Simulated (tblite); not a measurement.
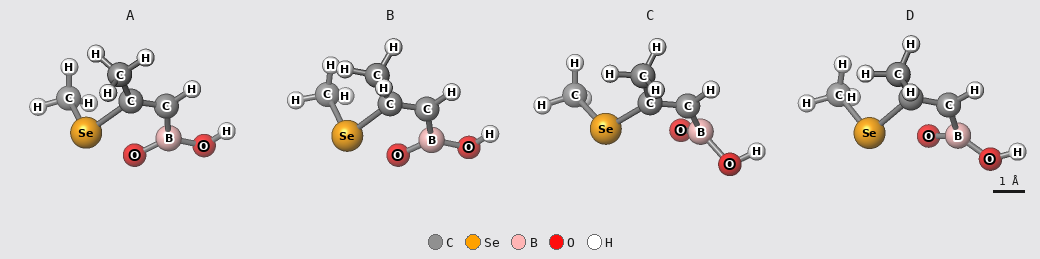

4 geometries from one relaxation of C₄H₈BO₂Se (multiplicity 2), in shuffled order. A ball-and-stick model, seen from a free direction.

These are results of GFN2-xTB geometry optimisation, gas phase in tblite, not measurements. 

Question: Put them in the order of the run, from the start to the converged end.

Answer: C, D, B, A. They are steps 0, 23, 56, 142, at +53.6 kcal/mol, +19.3 kcal/mol, +1.42 kcal/mol relative to the last. The atom that moves furthest after the best rigid fit is an O atom (1.55 Å). By element the largest moves are O 1.55 Å, H 0.93 Å, C 0.47 Å, B 0.45 Å, Se 0.32 Å. Some distances before and after: O–Se 3.255 → 2.258 Å, B–Se 3.251 → 2.949 Å, B–O 1.454 → 1.306 Å, B–O 1.493 → 1.368 Å. Bond angles that change, for instance: C–Se–C 114.9° → 100.7°, C–C–C 115.9° → 129.1°, B–O–H 104.5° → 114.6°. Groups turn about B–O by about 85°, B–C by about 55°, C–C by about 50°. After 142 geometry steps the energy has fallen by 53.6 kcal/mol.

Cost: the GFN2-xTB geometry optimisation behind this (16 atoms in its input) took 1.1 s of wall time on one thread of Arm Neoverse V1, with a peak memory of 0.18 GiB. The host was shared with other jobs, which can slow a run.
